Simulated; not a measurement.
## Polarity and tunnelling in Ru/BeO/Pd

Both polarities of the barrier in Ru/BeO/Pd, relaxed and compared. The lower electrode is Ru hcp(0001), the upper one Pd fcc(111); the barrier is BeO wurtzite(0001) (whole bilayers). In the first transport cell, after relaxation, the nearest pair of electrode and barrier is Ru–O at 2.15 Å, along the normal, at the lower face and Pd–Be at 2.39 Å, along the normal, at the upper one. All share a net of side 2.71 Å, which strains the lower electrode by -0.4 %, the upper one by -2.7 % and the barrier by +0.0 %, against typed lattice constants near PBE's. The first steps treat the bulk electrodes alone.

Calculated with an electronic-structure code; PBE DFT, plane waves, PAW files, in the first sound run; inputs show where later runs differ.

### 1. Set-up

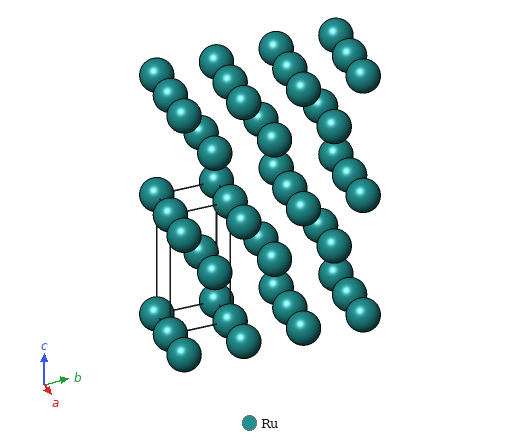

Start, viewed slightly off an axis; ruthenium teal. 2×3×2 cells are drawn. Some periodic images of atoms are drawn too.

Coordinates:

```cif
data_structure
_symmetry_space_group_name_H-M 'P 1'
_symmetry_Int_Tables_number 1
_cell_length_a 2.7100
_cell_length_b 2.7100
_cell_length_c 4.3010
_cell_angle_alpha 90.000
_cell_angle_beta 90.000
_cell_angle_gamma 120.000
_cell_volume 27.36
loop_
_atom_site_label
_atom_site_type_symbol
_atom_site_fract_x
_atom_site_fract_y
_atom_site_fract_z
_atom_site_occupancy
Ru1 Ru 0.00000 0.00000 0.00000 1
Ru2 Ru 0.33333 0.66667 0.50000 1
```

### 2. The strained electrode, 2 atoms, electrode Ru hcp(0001)

The electrode is held to the junction's net and relaxed along the normal; its spacing is used for the ideal lead layers.

input.yaml

```yaml
crystal:
  lattice:
    - [2.71, 0.0, 0.0]
    - [-1.355, 2.3469288443, 0.0]
    - [0.0, 0.0, 4.3010404412]
  atoms:
    - { symbol: Ru, position: [0.0, 0.0, 0.0] }
    - { symbol: Ru, position: [0.3333333333, 0.6666666667, 0.5] }
kpoints:
  mp_grid: { grid: [18, 18, 7] }
scf:
  occupations: { method: fermi_dirac, width: 0.1 }
  max_iter: 150
hamiltonian:
  xc: pbe
relax:
  f_tol: 0.01
  max_steps: 40
  cell: { fix: [a, b, angles] }
```

On the command line:

```bash
> dft run input.yaml --threads 4 --pin off --max-ram 12288MiB --backend cpu --events-out ev --progress --plain --runs-dir out
```

Numbers of over 12 decimals in the logs are rounded to 6 here.

The program printed:

```text
Engine: dft, aarch64-unknown-linux-gnu
Pseudopotentials: kind: paw
Pseudopotential: Ru, paw, valence charge 16, recommended cutoff 420 eV (normal), Ru.paw
Functional definition: PBE
  parameter kappa = 0.804
  parameter beta = 0.066725
  exchange = pbe_x(kappa = kappa, mu = beta*pi^2/3)
  correlation = pbe_c(beta = beta)
Crystal: 2 atoms, lattice volume = 27.355 Å³
Basis set: ecut = 420 eV, 537 PW (Γ), exchange–correlation on 40×40×60 points (8 copies of the dense FFT grid, shifted against one another)
Bands: 20, of which v1, the nominal top of the filled ones, is band 16 counted from 1 (15 counted from 0)
Symmetry: 24 space group operations
Space group: P63/mmc (ITA 194), of the structure as read, at distance tolerance 3.0e-5 Å
k-points: 148 of 2268
Non-local potential: Ru, projectors of the file, l = 0: 3, l = 1: 2, l = 2: 2, l = 3: 1
PAW form: soft (Blöchl's): semilocal exchange-correlation on the pseudo side does not see the compensation charge
PAW one-centre angular grid: Ru, 590 points (default); XC on 64 Gauss nodes
Initial density: superposition of atomic densities (neutral atoms: chi_scale 0, normalization atom), corrected by the library's trained network
Initial wavefunctions: pseudopotential atomic-orbital guess
Functional: x = pbe(κ = 0.804, μ = 0.219515), c = pbe(β = 0.066725)
SCF iter   1: F=—  HF=-11757.397726 eV  |F-HF|=—  |Δ(HF+E_count)|=         —  Δρ=6.44e-3  dr2=2.21e-3  ethr=1.77e-3  ⟨swp⟩=5.0  Hψ=11429  notcnv=0
preconditioner: auto → none  [metal: Δε(μ)=0.046 eV  Ē_g=5.777 eV  σ=0.100 eV  W_gap=0.11  n_scr=8 (ndim 8)  ℏωp=28.4 eV  f_vac=0.000  D(μ)=1.73/eV (n_scr^D=22)  sad-step TF]
SCF iter   2: F=—  HF=-11757.400317 eV  |F-HF|=—  |Δ(HF+E_count)|=   2.59e-3  Δρ=3.80e-3  dr2=8.04e-4  ethr=6.91e-6  ⟨swp⟩=2.0  Hψ=6467  notcnv=0
SCF iter   3: F=—  HF=-11757.401412 eV  |F-HF|=—  |Δ(HF+E_count)|=   1.09e-3  Δρ=2.53e-4  dr2=2.86e-6  ethr=2.51e-6  ⟨swp⟩=2.0  Hψ=4073  notcnv=0
SCF iter   4: F=—  HF=-11757.401450 eV  |F-HF|=—  |Δ(HF+E_count)|=   3.81e-5  Δρ=1.00e-4  dr2=4.91e-7  ethr=8.93e-9  ⟨swp⟩=2.0  Hψ=5355  notcnv=0
SCF iter   5: F=—  HF=-11757.401451 eV  |F-HF|=—  |Δ(HF+E_count)|=   8.10e-7  Δρ=2.55e-5  dr2=1.29e-7  ethr=1.54e-9  ⟨swp⟩=2.0  Hψ=5343  notcnv=0
SCF iter   6: F=-11757.401451 eV  HF=-11757.401451 eV  |F-HF|=8.51e-10  |Δ(HF+E_count)|=   4.37e-8  Δρ=3.39e-6  dr2=2.13e-9  ethr=3.13e-10  ⟨swp⟩=4.0  Hψ=9577  notcnv=0
SCF 1 converged in 6 iterations: F = -11757.401451 eV  dr2 = 2.13e-9
  greatest PAW one-centre occupation: 0.998 electrons in one spin orbital (limit 2), on the Ru atom at site 1 (counted from 0), in its partial waves of l = 0
relax step   1: F+E_penalty+E_count = -11757.40145110 eV  Δ(F+E_penalty+E_count) = +0.000e0 eV  max|allowed force component| = 9.252e-18 eV/Å  Δτ_max = 0.0000 Å  P = +2.198 GPa  Ω = 27.355 Å³  fix = [a, b, alpha, beta, gamma]  reactions: a +2.896, b +2.896 GPa  (6 SCF iters, dr2 threshold 1.00e-7 eV, accepted)
Crystal: 2 atoms, lattice volume = 27.417 Å³
Initial density: handed on by an earlier stage of this run
Initial wavefunctions: those handed on with the density
iter 1 solved again at ethr=4.80e-8 eV; its pass at ethr=3.10e-3 eV (dr2=1.54e-5 eV) is discarded
SCF iter   1: F=—  HF=-11757.401420 eV  |F-HF|=—  |Δ(HF+E_count)|=         —  Δρ=2.23e-4  dr2=8.18e-6  ethr=4.80e-8  ⟨swp⟩=3.2  Hψ=15939  notcnv=0
preconditioner: auto → none  [metal: Δε(μ)=0.033 eV  Ē_g=5.759 eV  σ=0.100 eV  W_gap=0.08  n_scr=8 (ndim 8)  ℏωp=28.4 eV  f_vac=0.000  D(μ)=1.73/eV (n_scr^D=22)]
SCF iter   2: F=—  HF=-11757.401455 eV  |F-HF|=—  |Δ(HF+E_count)|=   3.47e-5  Δρ=1.01e-4  dr2=1.02e-6  ethr=2.56e-8  ⟨swp⟩=2.1  Hψ=4074  notcnv=0
iter 3 did not close the SCF: its close was put off for the readings that it lacked (scf_convergence_deferred on its scf_iter line)
SCF iter   3: F=-11757.401455 eV  HF=-11757.401455 eV  |F-HF|=8.17e-9  |Δ(HF+E_count)|=   1.59e-7  Δρ=2.34e-5  dr2=7.67e-8  ethr=3.19e-9  ⟨swp⟩=1.4  Hψ=3674  notcnv=0
iter 4 did not close the SCF: its close was put off for the readings that it lacked (scf_convergence_deferred on its scf_iter line)
SCF iter   4: F=-11757.401455 eV  HF=-11757.401455 eV  |F-HF|=2.78e-10  |Δ(HF+E_count)|=   1.01e-8  Δρ=3.12e-6  dr2=5.57e-10  ethr=2.40e-10  ⟨swp⟩=2.0  Hψ=4221  notcnv=0
iter 5 did not close the SCF: its close was put off for the readings that it lacked (scf_convergence_deferred on its scf_iter line)
SCF iter   5: F=-11757.401455 eV  HF=-11757.401455 eV  |F-HF|=3.64e-12  |Δ(HF+E_count)|=  2.66e-10  Δρ=2.50e-7  dr2=6.90e-12  ethr=1.74e-12  ⟨swp⟩=2.1  Hψ=5032  notcnv=0
SCF iter   6: F=-11757.401455 eV  HF=-11757.401455 eV  |F-HF|=0.00e0  |Δ(HF+E_count)|=    0.00e0  Δρ=4.28e-8  dr2=2.45e-13  ethr=1.00e-12  ⟨swp⟩=1.1  Hψ=6530  notcnv=0
SCF 2 converged in 6 iterations: F = -11757.401455 eV  dr2 = 2.45e-13
relax step   2: F+E_penalty+E_count = -11757.40145506 eV  Δ(F+E_penalty+E_count) = -3.952e-6 eV  max|allowed force component| = 6.708e-17 eV/Å  Δτ_max = 0.0000 Å  P = +1.457 GPa  Ω = 27.417 Å³  energy of the carried Pulay correction = -2.877e-5 eV  fix = [a, b, alpha, beta, gamma]  reactions: a +2.500, b +2.500 GPa  (6 SCF iters, dr2 threshold 2.00e-7 eV, accepted)
Crystal: 2 atoms, lattice volume = 27.390 Å³
iter 1 solved again at ethr=9.80e-9 eV; its pass at ethr=3.10e-3 eV (dr2=3.13e-6 eV) is discarded
SCF iter   1: F=—  HF=-11757.401485 eV  |F-HF|=—  |Δ(HF+E_count)|=         —  Δρ=9.77e-5  dr2=1.56e-6  ethr=9.80e-9  ⟨swp⟩=3.2  Hψ=16048  notcnv=0
preconditioner: auto → none  [metal: Δε(μ)=0.039 eV  Ē_g=5.767 eV  σ=0.100 eV  W_gap=0.10  n_scr=8 (ndim 8)  ℏωp=28.4 eV  f_vac=0.000  D(μ)=1.73/eV (n_scr^D=22)]
iter 2 did not close the SCF: its close was put off for the readings that it lacked (scf_convergence_deferred on its scf_iter line)
SCF iter   2: F=-11757.401521 eV  HF=-11757.401521 eV  |F-HF|=2.85e-8  |Δ(HF+E_count)|=   3.57e-5  Δρ=4.42e-5  dr2=1.94e-7  ethr=4.88e-9  ⟨swp⟩=2.1  Hψ=4098  notcnv=0
iter 3 did not close the SCF: its close was put off for the readings that it lacked (scf_convergence_deferred on its scf_iter line)
SCF iter   3: F=-11757.401521 eV  HF=-11757.401521 eV  |F-HF|=1.45e-9  |Δ(HF+E_count)|=   3.31e-8  Δρ=1.04e-5  dr2=1.49e-8  ethr=6.07e-10  ⟨swp⟩=1.3  Hψ=3514  notcnv=0
iter 4 did not close the SCF: its close was put off for the readings that it lacked (scf_convergence_deferred on its scf_iter line)
SCF iter   4: F=-11757.401521 eV  HF=-11757.401521 eV  |F-HF|=4.91e-11  |Δ(HF+E_count)|=   2.03e-9  Δρ=1.33e-6  dr2=1.02e-10  ethr=4.65e-11  ⟨swp⟩=2.1  Hψ=4249  notcnv=0
iter 5 did not close the SCF: its close was put off for the readings that it lacked (scf_convergence_deferred on its scf_iter line)
SCF iter   5: F=-11757.401521 eV  HF=-11757.401521 eV  |F-HF|=0.00e0  |Δ(HF+E_count)|=  4.73e-11  Δρ=1.16e-7  dr2=1.12e-12  ethr=1.00e-12  ⟨swp⟩=2.1  Hψ=3613  notcnv=0
SCF iter   6: F=-11757.401521 eV  HF=-11757.401521 eV  |F-HF|=3.64e-12  |Δ(HF+E_count)|=    0.00e0  Δρ=2.22e-8  dr2=6.09e-14  ethr=1.00e-12  ⟨swp⟩=1.0  Hψ=6512  notcnv=0
SCF 3 converged in 6 iterations: F = -11757.401521 eV  dr2 = 6.09e-14
relax step   3: F+E_penalty+E_count = -11757.40152099 eV  Δ(F+E_penalty+E_count) = -6.593e-5 eV  max|allowed force component| = 4.626e-17 eV/Å  Δτ_max = 0.0000 Å  P = +1.781 GPa  Ω = 27.390 Å³  energy of the carried Pulay correction = -1.614e-5 eV  fix = [a, b, alpha, beta, gamma]  reactions: a +2.673, b +2.673 GPa  (6 SCF iters, dr2 threshold 2.00e-7 eV, accepted)
Initial wavefunctions: pseudopotential atomic-orbital guess (no wavefunctions were taken with the density)
iter 1 solved again at ethr=1.36e-8 eV; its pass at ethr=3.10e-3 eV (dr2=4.36e-6 eV) is discarded
SCF iter   1: F=—  HF=-11757.401500 eV  |F-HF|=—  |Δ(HF+E_count)|=         —  Δρ=4.25e-6  dr2=9.34e-10  ethr=1.36e-8  ⟨swp⟩=3.0  Hψ=20813  notcnv=0
SCF iter   2: F=—  HF=-11757.401537 eV  |F-HF|=—  |Δ(HF+E_count)|=   3.65e-5  Δρ=2.55e-6  dr2=3.07e-10  ethr=2.92e-12  ⟨swp⟩=3.0  Hψ=7340  notcnv=0
SCF iter   3: F=—  HF=-11757.401537 eV  |F-HF|=—  |Δ(HF+E_count)|=  6.18e-11  Δρ=8.78e-7  dr2=3.02e-11  ethr=1.00e-12  ⟨swp⟩=2.4  Hψ=3898  notcnv=0
iter 4 did not close the SCF: its close was put off for the readings that it lacked (scf_convergence_deferred on its scf_iter line)
SCF iter   4: F=-11757.401537 eV  HF=-11757.401537 eV  |F-HF|=1.82e-12  |Δ(HF+E_count)|=  2.36e-11  Δρ=7.26e-8  dr2=7.61e-13  ethr=1.00e-12  ⟨swp⟩=1.0  Hψ=2960  notcnv=0
iter 5 did not close the SCF: its close was put off for the readings that it lacked (scf_convergence_deferred on its scf_iter line)
SCF iter   5: F=-11757.401537 eV  HF=-11757.401537 eV  |F-HF|=1.82e-12  |Δ(HF+E_count)|=    0.00e0  Δρ=2.89e-8  dr2=1.13e-13  ethr=1.00e-12  ⟨swp⟩=1.0  Hψ=2960  notcnv=0
iter 6 did not close the SCF: its close was put off for the readings that it lacked (scf_convergence_deferred on its scf_iter line)
SCF iter   6: F=-11757.401537 eV  HF=-11757.401537 eV  |F-HF|=1.82e-12  |Δ(HF+E_count)|=  1.82e-12  Δρ=5.36e-9  dr2=2.91e-15  ethr=1.00e-12  ⟨swp⟩=1.0  Hψ=2960  notcnv=0
iter 7 did not close the SCF: its close was put off for the readings that it lacked (scf_convergence_deferred on its scf_iter line)
SCF iter   7: F=-11757.401537 eV  HF=-11757.401537 eV  |F-HF|=0.00e0  |Δ(HF+E_count)|=  3.64e-12  Δρ=9.86e-10  dr2=1.01e-16  ethr=1.00e-12  ⟨swp⟩=1.0  Hψ=2960  notcnv=0
SCF iter   8: F=-11757.401537 eV  HF=-11757.401537 eV  |F-HF|=1.82e-12  |Δ(HF+E_count)|=    0.00e0  Δρ=1.70e-10  dr2=1.87e-18  ethr=1.00e-12  ⟨swp⟩=2.0  Hψ=8310  notcnv=0
SCF 4 converged in 8 iterations: F = -11757.401537 eV  dr2 = 1.87e-18
relax step   4: F+E_penalty+E_count = -11757.40153685 eV  Δ(F+E_penalty+E_count) = -1.586e-5 eV  max|allowed force component| = 5.551e-17 eV/Å  Δτ_max = 0.0000 Å  P = +1.780 GPa  Ω = 27.390 Å³  fix = [a, b, alpha, beta, gamma]  reactions: a +2.672, b +2.672 GPa  stress off target by 4.46e-3 GPa on what of the cell is left free  SCF on the basis re-selected at this cell (its energy is not comparable with the rows above)  (8 SCF iters)
basis re-selected at this cell: Δ(F+E_penalty+E_count) = -1.586e-5 eV, ΔP = -0.001 GPa vs the last step (what re-selecting the basis moved, of the pressure what is left beyond the Pulay correction that the steps carried, after the strain that the cell walked since its last selection, with what the two solves' SCF thresholds leave and, on support functions, any second-order correction that the steps lacked; it is no m [...]
SCF converged after 8 iterations
Free energy (F): -11757.401537 eV
Harris-Foulkes:  -11757.401537 eV  (|F-HF|=1.82e-12)
Internal energy: -11757.344706 eV  (E = F + TS)
E sigma→0 (E₀):  -11757.373122 eV
Entropy (-TS):   -0.056831 eV (-28.415 meV/atom)
Fermi energy:    23.287237 eV
--- Per-component energies (eV) ---
  E_band       = -113.147444
  E_kinetic    = 1028.130110
  E_local      = -2533.222420  (includes V_loc(G=0)·N_el)
  E_nonlocal   = 685.872066
  E_hartree    = 813.874049
  E_xc         = -381.164941
  E_vxc        = -478.551838  (∫ρ·V_xc dr)
  E_paw        = -6921.332383  (= ΣΔE_a)
  E_vpaw       = -443.123075  (= ΣTr[D̂ρ^β])
  E_aug_tail   = -0.000384  (compensation charges beyond the density's cutoff)
  E_ewald      = -4449.500803
  E_smearing   = -0.056831  (= −TS)
  E_closure    = -0.000000  (closes the sum)
  Σ components = -11757.401537   (vs F -11757.401537, Δ=0.00e0)
--- Forces (eV/Å), atoms counted from 1 ---
  atom   1  Ru     0.00000000     0.00000000    -0.00000000
  atom   2  Ru    -0.00000000    -0.00000000     0.00000000
  max |Σ_I F_I| component: 1.85e-17 eV/Å
--- Stress (GPa, compression-positive) ---
        2.671904       0.000000       0.000000
        0.000000       2.671904      -0.000000
        0.000000      -0.000000      -0.004455
  P = ⅓ Tr σ = 1.7798 GPa (17.798 kbar)
--- Band table (eV; the first three rows and the last of 148) ---
  k-point 0: bands = [... 12 lower, 20.8464, 21.3780, 21.3780, 21.9343, 21.9343, 24.4453, 24.4453, 24.5078]
  k-point 1: bands = [... 12 lower, 20.7390, 21.2522, 21.2522, 22.2225, 22.2225, 23.7866, 24.4502, 24.4502]
  k-point 2: bands = [... 12 lower, 20.4960, 20.9635, 20.9635, 22.2974, 22.8381, 22.8381, 24.3683, 24.3683]
  k-point 147: bands = [... 12 lower, 20.5794, 20.5794, 21.9904, 22.3352, 24.4893, 24.4893, 31.5636, 31.5636]
--- Relaxed structure (3 steps of the walk, 3 accepted, 1 SCFs on fresh bases) ---
  F+E_penalty+E_count = -11757.40153685 eV   max|allowed force component| = 5.551e-17 eV/Å   (the final SCF, on the basis selected at the relaxed cell)
  cell:  # Å, volume = 27.3899 Å³
    - [2.710000, 0, 0]
    - [-1.355000, 2.346929, 0]
    - [0, 0, 4.306475]
  atoms:
    - { symbol: Ru, position: [9.251858539620026e-18, -5.0885221963063406e-17, 0] }
    - { symbol: Ru, position: [0.333333, 0.666667, 0.5] }
```

It took 3.5 s on 4 threads of Arm Neoverse V2, shared host; peak memory 0.37 GiB.

The steps of the relaxation:

| step | energy less that of the first step (eV) | largest force component (eV/Å) | pressure (GPa) | volume (Å³) |
| --- | --- | --- | --- | --- |
| 1 | 0.0000 | 0.0000 | 2.20 | 27.36 |
| 2 | 0.0000 | 0.0000 | 1.46 | 27.42 |
| 3 | -0.0001 | 0.0000 | 1.78 | 27.39 |
| 4* | -0.0001 | 0.0000 | 1.78 | 27.39 |

Relaxation steps marked * repeat the geometry before them on a plane-wave basis chosen anew for their cell, so energy and pressure can jump there.

Forces are held to the 24 operations that the run works with; a distortion that breaks them can't arise in this run.

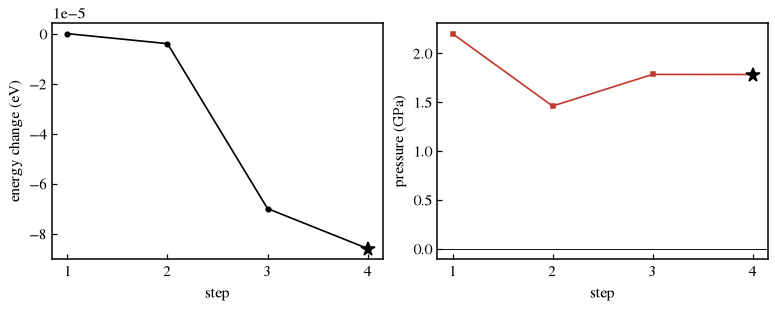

Energy and pressure along the relaxation. Stars mark steps on a basis chosen anew.

| conventional cell, symmetrised | before | after | change |
| --- | --- | --- | --- |
| a (Å) | 2.710 | 2.710 | +0.0 % |
| b (Å) | 2.710 | 2.710 | +0.0 % |
| c (Å) | 4.301 | 4.306 | +0.1 % |
| volume (Å³/atom) | 13.68 | 13.69 | +0.1 % |

The relaxed structure:

```xyz
2
Lattice="2.7100 0.0000 0.0000 -1.3550 2.3469 0.0000 0.0000 0.0000 4.3065" Properties=species:S:1:pos:R:3 pbc="T T T"
Ru    0.0000    0.0000    0.0000
Ru    0.0000    1.5646    2.1532
```

Numbers from this step:

- free energy: -11757.4015 eV
- Fermi energy: 23.29 eV
- pressure: 1.780 GPa

[end of part 1 of 7]

[Logs are printed without paths, hosts, clocks, repeated set-up lines and the standing remarks that a program may print on its own settings, such as how far it seeks lower states.]

[Hosts, paths, dates, database ids (printed as entryN), source tags and the programs' standing remarks are cut or masked in the printed files.]
